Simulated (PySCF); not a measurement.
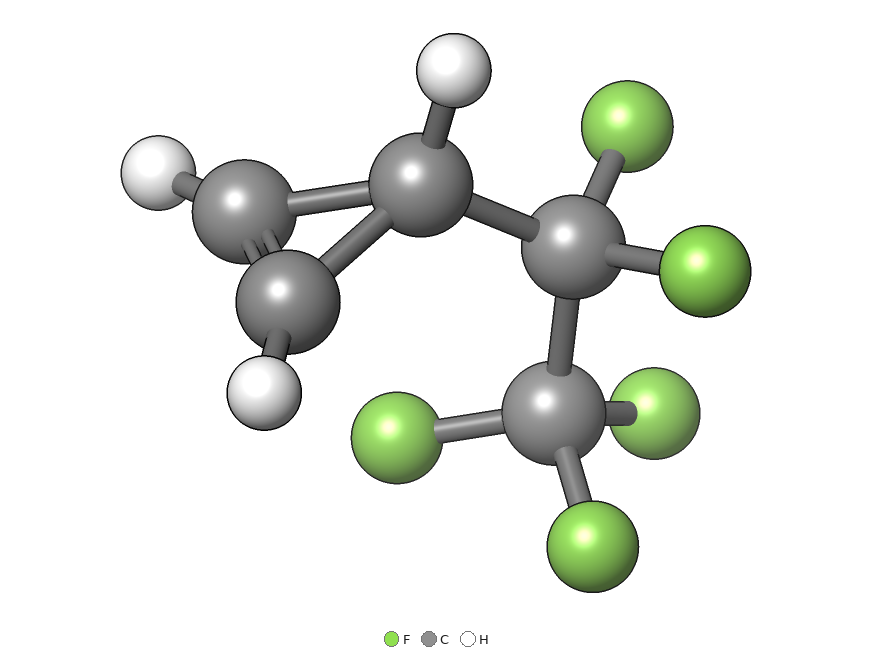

Geometry: an image of a reaction path computed with GFN2-xTB, not a minimum. Level of theory: PBE0/pcSseg-1, gas phase (PySCF 2.14.0).

What does the calculation give?

The species is C5H3F5 (`FC(F)(F)C(F)(F)C1C=C1`).
- dipole moment: 3.02 D
- HOMO energy (Kohn–Sham orbital): −8.16 eV
- LUMO energy (Kohn–Sham orbital): −0.78 eV
- HOMO–LUMO gap: 7.38 eV

Timing: the PBE0/pcSseg-1 NMR shielding run behind this (13 atoms in its input) needed 23 s of wall time on one thread of Arm Neoverse V1, with a peak memory of 0.88 GiB. The host was shared with other jobs, which can slow a run.
